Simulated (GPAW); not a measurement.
**CH3FO2 (SMILES OC(O)F) at revPBE/real-space grid (scalar-relativistic datasets)**

Wanted: ionisation energies of CH3FO2. Input form: an ASE script.

The calculation is run with GPAW 26.7.0.

2 further runs of the same task are left out: 1 that didn't finish, 1 set aside as unsound or not needed. Runs told in other sessions of the task aren't counted.

**1. The molecule**

The species is CH3FO2 (7 atoms), meant as a singlet with charge 0. As SMILES, `OC(O)F`. The shape is that of a GFN2-xTB optimisation. This is one conformer, not always the lowest.

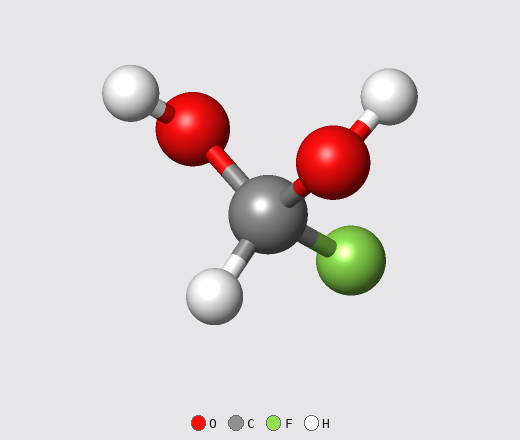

Viewed from a chosen angle; oxygen red, carbon grey, fluorine green, hydrogen white.

**2. Ionisation energies at revPBE/real-space grid (scalar-relativistic datasets)**

run.py reads:

```python
import numpy as np
from ase import Atoms
from ase.units import Bohr
from gpaw import GPAW

positions_bohr = np.array(
              [[ -1.275055,   0.259743,  -1.881506],
               [ -0.435695,  -0.129163,   0.553633],
               [  2.078472,   0.297670,   0.866704],
               [ -0.986664,  -2.596011,   1.071777],
               [ -0.965215,   1.983268,  -2.373345],
               [ -1.447379,   1.027595,   1.962254],
               [  3.031536,  -0.843082,  -0.199498]])
system = Atoms(["O", "C", "O", "F", "H", "H", "H"], positions=positions_bohr * Bohr)
system.center(vacuum=4.5)

energies = {}
for name, charge, unpaired in [("neutral", 0, 0), ("oxidised", 1, 1)]:
    system.set_initial_magnetic_moments([unpaired / len(system)] * len(system))
    gpaw_calc = GPAW(mode="fd",
                     h=0.25,
                     xc="revPBE",
                     charge=charge,
                     occupations={"name": "fermi-dirac", "width": 0.0, "fixmagmom": unpaired > 0},
                     maxiter=100,
                     symmetry="off",
                     txt="-")
    system.calc = gpaw_calc
    energies[name] = system.get_potential_energy()
    print(f'{name:10} {energies[name]:12.5f} eV')

ip = energies["oxidised"] - energies["neutral"]
print(f"Vertical IP = {ip:.3f} eV")
```

On the command line:

```
$ python run.py
```

The program printed:

```text
[...]
Number of symmetries: 1
[...]
  Number of IBZ points: 1
[...]
Spin-components: 1 (collinear spins)
Bands:           19
[...]
  Valence electrons: 26.0
[...]
  Grid points: [44 44 44]
  Charge: 0.0  # |e|
[...]
    cutoffs:
[...]
occupation numbers:
  # Zero width
[...]
xc functional:
  name: revPBE with 2 nearest neighbor stencil
[...]
|iter     |     time |      energy | eigst |  dens |
[...]
|iter:   1| 00:00:02 |  -40.377816 | +1.05 |       |
[...]
Converged in 14 steps
[...]
dipole moment: (0.148644, 0.350432, -0.152656)  # |e|*Ang
Fermi level: -4.023
[...]
|iter:  17| 00:00:43 |  -26.100194c| -7.41c| -4.96c|  +1.0000|
Converged in 17 steps
[...]
Energy contributions relative to reference atoms: (reference = -7867.623719)
Energy contributions:
  Kinetic:          47.441048
  Coulomb:         -51.302657
  Zero:              3.795485
  External:          0.000000
  Xc:              -26.034070
  Entropy:           0.000000
  Spinorbit:         0.000000
  ----------------------------
  Free energy:     -26.100194
  Extrapolated:    -26.100194
[...]
Total magnetic moment: (0.000000, 0.000000, 1.000000)
Local magnetic moments
|        x |        y |         z |
|----------|----------|-----------|
| 0.000000 | 0.000000 |  0.291094 |  # O    0
| 0.000000 | 0.000000 | -0.005340 |  # C    1
| 0.000000 | 0.000000 |  0.239868 |  # O    2
| 0.000000 | 0.000000 |  0.082846 |  # F    3
| 0.000000 | 0.000000 | -0.002882 |  # H    4
| 0.000000 | 0.000000 |  0.023054 |  # H    5
| 0.000000 | 0.000000 | -0.002059 |  # H    6
Fermi levels: -10.781, -15.398
Eigenvalues  # (at kpt = [0.000, 0.000, 0.000])
| band index |      eig [eV] | occ [0-1] |      eig [eV] | occ [0-1] |
|------------|---------------|-----------|---------------|-----------|
|          0 |       -38.551 |     1.000 |       -38.337 |     1.000 |
|        ... |               |           |               |           |
|          5 |       -21.190 |     1.000 |       -20.853 |     1.000 |
|          6 |       -20.771 |     1.000 |       -20.553 |     1.000 |
|          7 |       -19.198 |     1.000 |       -18.767 |     1.000 |
|          8 |       -17.769 |     1.000 |       -17.318 |     1.000 |
|          9 |       -17.242 |     1.000 |       -16.753 |     1.000 |
|         10 |       -17.020 |     1.000 |       -16.341 |     1.000 |
|         11 |       -16.377 |     1.000 |       -15.564 |     1.000 |
|         12 |       -15.929 |     1.000 |       -15.232 |     0.000 |
|         13 |        -6.330 |     0.000 |        -6.227 |     0.000 |
|         14 |        -5.773 |     0.000 |        -5.687 |     0.000 |
[...]
Gap: 8.902 eV
Transition (v -> c):
  (s=1, k=0, n=12, [0.00, 0.00, 0.00]) -> (s=0, k=0, n=13, [0.00, 0.00, 0.00])
No difference between direct/indirect transitions
vacuum-level: 0.000  # V
oxidised      -26.10019 eV
Vertical IP = 11.280 eV
```

Wall time 43 s (1 thread of Arm Neoverse V1, shared host); peak memory 0.39 GiB.

**3. Results**

At revPBE/real-space grid (scalar-relativistic datasets):

| quantity | value |
| --- | --- |
| first ionisation energy | 11.28 eV |
